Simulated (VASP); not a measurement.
# What spin-orbit coupling changes in ScGe2

Aim: run bands, DOS and a relaxation of ScGe2 twice, without and with spin-orbit coupling. All runs use r2SCAN. The start is a computed cell from the Materials Project.

Calculated with VASP 6.6.1; r2SCAN; plane waves and PAW (Sc_sv, Ge_d), in the first sound run; inputs show where later runs differ.

## 1. The starting structure

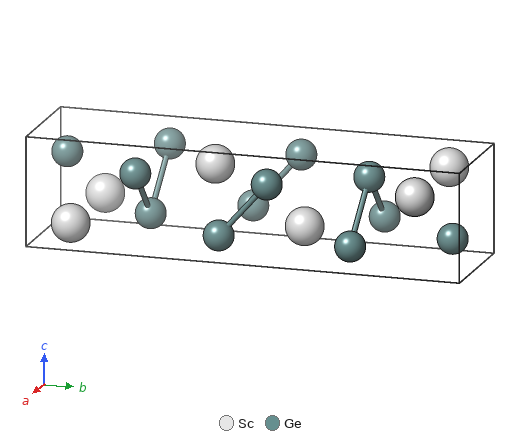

The cell as given, slightly off an axis (scandium white, germanium teal). This picture shows the conventional cell, with its axes. Some periodic images of atoms are drawn too.

## 2. Reference run

A single point gives energy, forces and stress at these settings. r2SCAN adds the kinetic-energy density, costs more than a GGA and is run with LASPH.

INCAR reads:

```
SYSTEM = ScGe2
PREC = Accurate
ENCUT = 410
EDIFF = 1E-06
NELM = 100
ISMEAR = -1
SIGMA = 0.05
LREAL = .FALSE.
ALGO = Normal
METAGGA = R2SCAN
LASPH = .TRUE.
NBANDS = 48
LORBIT = 11
LWAVE = .FALSE.
LCHARG = .FALSE.
KPAR = 4
ISIF = 2
```

POSCAR reads:

```
ScGe2
1.0
    0.0000000000      0.0000000000     -3.7918172400
   -3.8578657792      0.0000000000      0.0000000000
   -1.9289328896      7.5461424726      0.0000000000
Sc Ge
2 4
Direct
    0.2500000000      0.8968537000      0.2062926000
    0.7500000000      0.1031463000      0.7937074000
    0.2500000000      0.5554369800      0.8891260400
    0.7500000000      0.4445630200      0.1108739600
    0.2500000000      0.2521222200      0.4957555600
    0.7500000000      0.7478777800      0.5042444400
```

KPOINTS reads:

```
Automatic mesh
0
Gamma
7 7 7
0 0 0
```

The projector-augmented-wave data sets are Sc_sv and Ge_d (PBE family, release 64).

On the command line:

```console
mpirun -np 4 vasp_std
```

The log of the run:

```text
[banner, memory and clock lines left out]
running    4 mpi-ranks, on    1 nodes
 distrk:  each k-point on    1 cores,    4 groups
 distr:  one band on    1 cores,    1 groups

 POSCAR found type information on POSCAR ScGe
 POSCAR found :  2 types and       6 ions
|                                                                             |
|               ----> ADVICE to this user running VASP <----                  |
|                                                                             |
|     You enforced a specific xc type in the INCAR file but a different       |
|     [... a line on the potential file left out ...]
|     I HOPE YOU KNOW WHAT YOU ARE DOING!                                     |
|                                                                             |

 LDA part: xc-table for (None), standard interpolation
 POSCAR, INCAR and KPOINTS ok, starting setup
 FFT: planning ... GRIDC
 FFT: planning ... GRID_SOFT
 FFT: planning ... GRID
 WAVECAR not read
 entering main loop
       N       E                     dE             d eps       ncg     rms          rms(c)
DAV:   1     0.990366896739E+03    0.99037E+03   -0.32290E+04  7376   0.376E+03
DAV:   2     0.985924515201E+02   -0.89177E+03   -0.86724E+03  6232   0.103E+03
DAV:   3    -0.792121750099E+02   -0.17780E+03   -0.17266E+03  7464   0.302E+02
DAV:   4    -0.934246075396E+02   -0.14212E+02   -0.13887E+02  8040   0.947E+01
DAV:   5    -0.941306849051E+02   -0.70608E+00   -0.70388E+00  9200   0.243E+01    0.137E+01
DAV:   6    -0.815438339646E+02    0.12587E+02   -0.10472E+01  8696   0.383E+01    0.333E+00
DAV:   7    -0.816857001367E+02   -0.14187E+00   -0.20265E+00  8224   0.107E+01    0.194E+00
DAV:   8    -0.817068043812E+02   -0.21104E-01   -0.26797E-01  8688   0.497E+00    0.108E+00
DAV:   9    -0.817034245439E+02    0.33798E-02   -0.82881E-02  8784   0.278E+00    0.179E-01
DAV:  10    -0.817037761939E+02   -0.35165E-03   -0.71118E-03  8512   0.828E-01    0.101E-01
DAV:  11    -0.817037423408E+02    0.33853E-04   -0.11171E-03 10976   0.233E-01    0.242E-02
DAV:  12    -0.817037520439E+02   -0.97031E-05   -0.48142E-05  7504   0.825E-02    0.132E-02
DAV:  13    -0.817037490753E+02    0.29686E-05   -0.86828E-06  8112   0.340E-02    0.516E-03
DAV:  14    -0.817037484024E+02    0.67284E-06   -0.38145E-06  5968   0.140E-02
   1 F= -.81703748E+02 E0= -.81695272E+02  d E =-.169525E-01
```

The job ended after 1.8 min (4 MPI ranks of Intel Xeon 6975P-C (Granite Rapids), shared host; peak memory 1.3 GiB).

Lines that name or quote the potential files are left out of all logs, and their timing lines are given in words.

Parts of OUTCAR (step 2):

```text
ion  position               nearest neighbor table
   1  0.250  0.897  0.206-   4 2.80   4 2.80   4 2.80   4 2.80   5 2.91   5 2.91   6 2.94   6 2.94
                             3 3.07   3 3.07
   2  0.750  0.103  0.794-   3 2.80   3 2.80   3 2.80   3 2.80   6 2.91   6 2.91   5 2.94   5 2.94
                             4 3.07   4 3.07
   3  0.250  0.555  0.889-   4 2.53   4 2.53   2 2.80   2 2.80   2 2.80   2 2.80   1 3.07   1 3.07

  LATTYP: Found a base centered orthorhombic cell.
 ALAT       =     3.8578657792
 B/A-ratio  =     3.9120813966
 C/A-ratio  =     0.9828795134

 Subroutine GETGRP returns: Found  8 space group operations
 (whereof  4 operations were pure point group operations)

The static configuration has the point symmetry C_2h.
 The point group associated with its full space group is D_2h.

 Found     64 irreducible k-points:

   k-points           NKPTS =     64   k-points in BZ     NKDIM =     64   number of bands    NBANDS=     48

   dimension x,y,z NGX =    28 NGY =   28 NGZ =   54
   dimension x,y,z NGXF=    56 NGYF=   56 NGZF=  108

   ENCUT  =  410.0 eV  30.13 Ry    5.49 a.u.   6.26  6.37 12.86*2*pi/ulx,y,z

   NELECT =      78.0000    total number of electrons

 k-points in reciprocal lattice and weights: Automatic mesh
   0.00000000  0.00000000  0.00000000       0.003
   0.14285714  0.00000000  0.00000000       0.006
   0.28571429  0.00000000  0.00000000       0.006
   0.42857143  0.00000000  0.00000000       0.006
   0.00000000  0.14285714  0.00000000       0.012
   0.14285714  0.14285714  0.00000000       0.023
   0.28571429  0.14285714  0.00000000       0.023
   0.42857143  0.14285714  0.00000000       0.023
   0.00000000  0.28571429  0.00000000       0.012
[...]
0.28571429 -0.14285714  0.42857143       0.012
   0.42857143 -0.14285714  0.42857143       0.012

 average (electrostatic) potential at core
       1 -48.8451       2 -48.8451       3 -77.5408       4 -77.5408       5 -77.5683
       6 -77.5683

 E-fermi :   6.1838

 k-point     1 :       0.0000    0.0000    0.0000
  band No.  band energies     occupation
    ...
     35       4.2590      2.00000
     36       4.5114      2.00000
     37       4.6154      2.00000
     38       4.7259      2.00000
     39       5.6208      1.99997
     40       6.9067      0.00000
     41       8.5055      0.00000
     42       8.7393      0.00000
     43       8.7456      0.00000
     44       8.9323      0.00000
    ...

 k-point     2 :       0.1429    0.0000    0.0000
  band No.  band energies     occupation
    ...
     35       4.6582      2.00000
     36       4.7525      2.00000
     37       4.8207      2.00000
     38       5.3465      2.00000
     39       5.5101      2.00000
     40       7.6079      0.00000
     41       7.7573      0.00000
     42       8.1592      0.00000
     43       8.3305      0.00000
     44       8.9799      0.00000
    ...

 k-point     3 :       0.2857    0.0000    0.0000
  band No.  band energies     occupation
    ...
     34       3.9407      2.00000
     35       4.7258      2.00000
     36       4.8333      2.00000
     37       5.1998      2.00000
     38       5.6943      1.99989
     39       6.5750      0.00080
     40       6.7520      0.00002
     41       7.3601      0.00000
     42       8.1188      0.00000
     43       8.7232      0.00000
    ...

  Total        0.0524098     -0.2804452     -0.1271106      0.0000000      0.0000000      0.0000000
  in kB        0.7606821     -4.0704183     -1.8449005      0.0000000      0.0000000      0.0000000
  external PRESSURE =      -1.7182123 kB  Pullay stress =       0.0000000 kB

  energy-cutoff  :      410.00
  volume of cell :      110.39
      direct lattice vectors                 reciprocal lattice vectors
     0.000000000  0.000000000 -3.791817240     0.000000000  0.000000000 -0.263725791
    -3.857865779  0.000000000  0.000000000    -0.259210677 -0.066259019  0.000000000
    -1.928932890  7.546142473  0.000000000     0.000000000  0.132518039  0.000000000

 POSITION                                       TOTAL-FORCE (eV/Angst)
 -----------------------------------------------------------------------------------
     -3.85787      1.55671     -0.94795         0.000000      0.004468     -0.000000
     -1.92893      5.98943     -2.84386        -0.000000     -0.004468     -0.000000
     -3.85787      6.70947     -0.94795         0.000000     -0.043365      0.000000
     -1.92893      0.83667     -2.84386        -0.000000      0.043365     -0.000000
     -1.92893      3.74104     -0.94795        -0.000000      0.011037     -0.000000
     -3.85787      3.80510     -2.84386         0.000000     -0.011037     -0.000000
 -----------------------------------------------------------------------------------
    total drift:                               -0.000000      0.000000      0.000000

  FREE ENERGIE OF THE ION-ELECTRON SYSTEM (eV)
  ---------------------------------------------------
  free  energy   TOTEN  =       -81.7037484024 eV

  energy  without entropy=      -81.6867958644  energy(sigma->0) =      -81.69527213

 total charge
# of ion       s       p       d       tot
------------------------------------------
    1        2.159   6.134   1.115   9.409
    2        2.159   6.134   1.115   9.409
    3        1.150   1.277  10.019  12.446
    4        1.150   1.277  10.019  12.446
    5        1.144   1.167  10.018  12.329
    6        1.144   1.167  10.018  12.329
--------------------------------------------------
tot          8.907  17.157  42.303  68.367

[... 3 further parts left out ...]
```

The PAW data sets were made with PBE, which is usual practice but a small mismatch for other functionals.

This step gave:

```
SCF cycles              : 14
electrons               : 78
bands                   : 48
irreducible k-points    : 64
symmetry operations     : 8
free energy (TOTEN)     : -81.7037 eV
energy at zero smearing : -81.6953 eV
Fermi energy            : 6.184 eV
pressure                : -0.1718 GPa
metallic                : yes
```

The pressure is -0.17 GPa and the largest force 0.043 eV/Å, so the cell is not at a minimum at these settings.

## 3. Band structure (r2SCAN)

The mesh alone shows little of the dispersion and can miss band extrema, so KPOINTS_OPT adds a path through the symmetry points after the self-consistent cycle.

Changes to INCAR since step 2:

```diff
@@ -11,3 +11,3 @@
 LASPH = .TRUE.
-NBANDS = 48
+NBANDS = 58
 LORBIT = 11
@@ -16,2 +16 @@
 KPAR = 4
-ISIF = 2
```

POSCAR is that of step 2.

KPOINTS is that of step 2.

KPOINTS_OPT reads:

```
Line mode
16
Line-mode
Reciprocal
  0.00000000   0.00000000   0.00000000 GAMMA
  0.00000000  -0.53267038  -0.26633519 X

  0.00000000  -0.53267038  -0.26633519 X
  0.00000000  -0.50000000   0.00000000 S

  0.00000000  -0.50000000   0.00000000 S
 -0.50000000  -0.50000000   0.00000000 R

 -0.50000000  -0.50000000   0.00000000 R
 -0.50000000  -0.53267038  -0.26633519 A

 -0.50000000  -0.53267038  -0.26633519 A
 -0.50000000   0.00000000   0.00000000 Z

 -0.50000000   0.00000000   0.00000000 Z
  0.00000000   0.00000000   0.00000000 GAMMA

  0.00000000   0.00000000   0.00000000 GAMMA
  0.00000000   0.00000000   0.50000000 Y

  0.00000000   0.00000000   0.50000000 Y
  0.00000000  -0.46732962   0.26633519 X1

  0.00000000  -0.46732962   0.26633519 X1
 -0.50000000  -0.46732962   0.26633519 A1

 -0.50000000  -0.46732962   0.26633519 A1
 -0.50000000   0.00000000   0.50000000 T

 -0.50000000   0.00000000   0.50000000 T
  0.00000000   0.00000000   0.50000000 Y

 -0.50000000   0.00000000   0.00000000 Z
 -0.50000000   0.00000000   0.50000000 T
```

On the command line:

```console
mpirun -np 4 vasp_std
```

The log of the run:

```text
[banner, memory and clock lines left out]
running    4 mpi-ranks, on    1 nodes
 distrk:  each k-point on    1 cores,    4 groups
 distr:  one band on    1 cores,    1 groups

 POSCAR found type information on POSCAR ScGe
 POSCAR found :  2 types and       6 ions
 [... a notice as in an earlier step ...]

 LDA part: xc-table for (None), standard interpolation
 POSCAR, INCAR and KPOINTS ok, starting setup
 FFT: planning ... GRIDC
 FFT: planning ... GRID_SOFT
 FFT: planning ... GRID
 WAVECAR not read
 entering main loop
       N       E                     dE             d eps       ncg     rms          rms(c)
DAV:   1     0.919443949687E+03    0.91944E+03   -0.29801E+04  9260   0.309E+03
DAV:   2     0.826213062415E+02   -0.83682E+03   -0.79541E+03  7424   0.848E+02
DAV:   3    -0.796985475519E+02   -0.16232E+03   -0.15694E+03  7536   0.237E+02
DAV:   4    -0.935867623430E+02   -0.13888E+02   -0.13628E+02 10086   0.808E+01
DAV:   5    -0.941354687076E+02   -0.54871E+00   -0.54730E+00 10864   0.175E+01    0.137E+01
DAV:   6    -0.815552541644E+02    0.12580E+02   -0.61929E+00 10328   0.316E+01    0.321E+00
DAV:   7    -0.816848106975E+02   -0.12956E+00   -0.15826E+00  9784   0.787E+00    0.196E+00
DAV:   8    -0.817036884405E+02   -0.18878E-01   -0.13478E-01 10286   0.386E+00    0.108E+00
DAV:   9    -0.817037828201E+02   -0.94380E-04   -0.34606E-02 10280   0.211E+00    0.193E-01
DAV:  10    -0.817037720438E+02    0.10776E-04   -0.57661E-03 10338   0.681E-01    0.101E-01
DAV:  11    -0.817037394199E+02    0.32624E-04   -0.44645E-04 12728   0.178E-01    0.200E-02
DAV:  12    -0.817037550085E+02   -0.15589E-04   -0.47425E-05 10286   0.869E-02    0.139E-02
DAV:  13    -0.817037487056E+02    0.63029E-05   -0.56263E-06  8158   0.218E-02    0.547E-03
DAV:  14    -0.817037478495E+02    0.85606E-06   -0.18295E-06  7242   0.215E-02
   1 F= -.81703748E+02 E0= -.81695272E+02  d E =-.169526E-01
 Start KPOINTS_OPT (optional k-point list driver)
k-point batch [1-64\192]
       N       E                     dE             ncg
DAV:   1    -0.105440340749E+05   -0.13198E+06     9396
DAV:   2    -0.641281372592E+05   -0.53584E+05     7432
DAV:   3    -0.738817146710E+05   -0.97536E+04     7480
DAV:   4    -0.746346210319E+05   -0.75291E+03     9622
DAV:   5    -0.746621709480E+05   -0.27550E+02     9616
DAV:   6    -0.746633250829E+05   -0.11541E+01    10352
DAV:   7    -0.746633504078E+05   -0.25325E-01    10326
DAV:   8    -0.746633508983E+05   -0.49049E-03    10318
DAV:   9    -0.746633509045E+05   -0.62006E-05     6006
DAV:  10    -0.746633509057E+05   -0.12134E-05     5340
DAV:  11    -0.746633509062E+05   -0.52030E-06     4436
[...]
k-point batch [129-192\192]
       N       E                     dE             ncg
DAV:   1    -0.933750650805E+04   -0.12766E+06     9280
DAV:   2    -0.637494635228E+05   -0.54412E+05     7424
DAV:   3    -0.737768700215E+05   -0.10027E+05     7448
DAV:   4    -0.745662026402E+05   -0.78933E+03     9664
DAV:   5    -0.745947894362E+05   -0.28587E+02     9728
DAV:   6    -0.745960119111E+05   -0.12225E+01    10186
DAV:   7    -0.745960393897E+05   -0.27479E-01    10684
DAV:   8    -0.745960397403E+05   -0.35063E-03    10162
DAV:   9    -0.745960397468E+05   -0.64902E-05     6058
DAV:  10    -0.745960397480E+05   -0.12470E-05     5136
DAV:  11    -0.745960397486E+05   -0.52867E-06     4460
```

Run time: 5.6 min. Hardware: 4 MPI ranks; peak memory 1.9 GiB; 21 min of CPU time.

OUTCAR, selected parts (step 3):

```text
 Found     64 irreducible k-points:

   k-points           NKPTS =     64   k-points in BZ     NKDIM =     64   number of bands    NBANDS=     58

   NELECT =      78.0000    total number of electrons

 E-fermi :   6.1838

 k-point     3 :       0.2857    0.0000    0.0000
  band No.  band energies     occupation
    ...
     34       3.9406      2.00000
     35       4.7258      2.00000
     36       4.8332      2.00000
     37       5.1998      2.00000
     38       5.6943      1.99989
     39       6.5750      0.00080
     40       6.7520      0.00002
     41       7.3601      0.00000
     42       8.1188      0.00000
     43       8.7232      0.00000
    ...

 k-point     4 :       0.4286    0.0000    0.0000
  band No.  band energies     occupation
    ...
     34       2.4981      2.00000
     35       4.9851      2.00000
     36       5.1168      2.00000
     37       5.6899      1.99990
     38       6.1148      1.59793
     39       6.7252      0.00004
     40       7.0140      0.00000
     41       7.5782      0.00000
     42       7.6840      0.00000
     43       8.3971      0.00000
    ...

  Total        0.0632060     -0.2692890     -0.1166305      0.0000000      0.0000000      0.0000000
  in kB        0.9173805     -3.9084957     -1.6927899      0.0000000      0.0000000      0.0000000
  external PRESSURE =      -1.5613017 kB  Pullay stress =       0.0000000 kB

 POSITION                                       TOTAL-FORCE (eV/Angst)
 -----------------------------------------------------------------------------------
     -3.85787      1.55671     -0.94795         0.000000      0.004054      0.000000
     -1.92893      5.98943     -2.84386         0.000000     -0.004054      0.000000
     -3.85787      6.70947     -0.94795         0.000000     -0.043345      0.000000
     -1.92893      0.83667     -2.84386         0.000000      0.043345      0.000000
     -1.92893      3.74104     -0.94795         0.000000      0.011047      0.000000
     -3.85787      3.80510     -2.84386         0.000000     -0.011047      0.000000
 -----------------------------------------------------------------------------------
    total drift:                               -0.000000      0.000000      0.000000

  FREE ENERGIE OF THE ION-ELECTRON SYSTEM (eV)
  ---------------------------------------------------
  free  energy   TOTEN  =       -81.7037478495 eV

  energy  without entropy=      -81.6867952884  energy(sigma->0) =      -81.69527157

[... 12 parts as in an earlier step ...]

[... 2 further parts left out ...]
```

Spin-orbit coupling is off here; it would split degenerate levels. The cell is typed on its shortest vectors, so the axes of tensors and the coordinates of k-points follow the printed cell and not the standard setting.

Numbers from this step:

```yaml
bands: 58
pressure: -0.1561 GPa
```

Electronic bands along the path, in eV, zero at the Fermi level; # counts the bands kept:

```tsv
point	#8	#9	#10	#11	#12	#13	#14	#15
Γ	-1.67	-1.57	-1.46	-0.56	0.72	2.32	2.56	2.56
X	-2.12	-0.24	-0.12	0.79	0.88	1.19	1.68	1.80
S	-1.43	-0.86	-0.02	0.82	0.89	1.09	1.47	1.79
R	-3.07	-2.60	-2.60	-1.25	-1.25	3.05	3.05	3.30
A	-2.89	-2.75	-2.75	-1.24	-1.24	3.01	3.01	3.26
Z	-1.11	-0.24	-0.24	0.98	0.98	1.15	1.15	2.67
Γ	-1.67	-1.57	-1.46	-0.56	0.72	2.32	2.56	2.56
Y	-1.70	-1.44	-0.83	-0.05	1.03	2.23	2.29	2.44
X1	-2.12	-0.24	-0.12	0.79	0.88	1.19	1.68	1.80
A1	-2.89	-2.75	-2.75	-1.24	-1.24	3.01	3.01	3.26
T	-2.10	-0.93	-0.93	0.38	0.38	1.09	1.09	3.00
Y	-1.70	-1.44	-0.83	-0.05	1.03	2.23	2.29	2.44
jump to Z	-1.11	-0.24	-0.24	0.98	0.98	1.15	1.15	2.67
T	-2.10	-0.93	-0.93	0.38	0.38	1.09	1.09	3.00
```

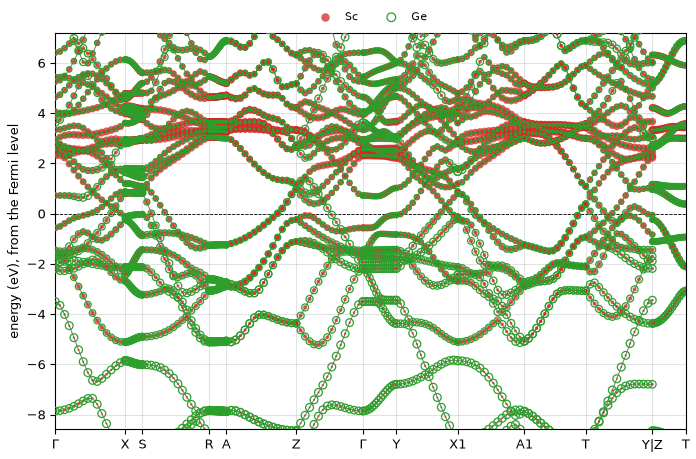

Electronic bands along the path; dots are coloured as in the legend, and their area grows with the weight.

There is no gap at this level.

[end of part 1 of 3]

[Lines on the potential files, build, host, timing and source positions are cut from VASP's logs without a mark.]

[Logs are printed without paths, hosts, clocks, repeated set-up lines and the standing remarks that a program may print on its own settings, such as how far it seeks lower states.]

[Hosts, paths, dates, database ids (printed as entryN), source tags and the programs' standing remarks are cut or masked in the printed files.]

[A measured line is paired with the nearest computed mode of its activity, which favours agreement.]

[In band tables of VASP the shares of atoms and orbitals are scaled to a sum of 1 inside the atoms' spheres.]
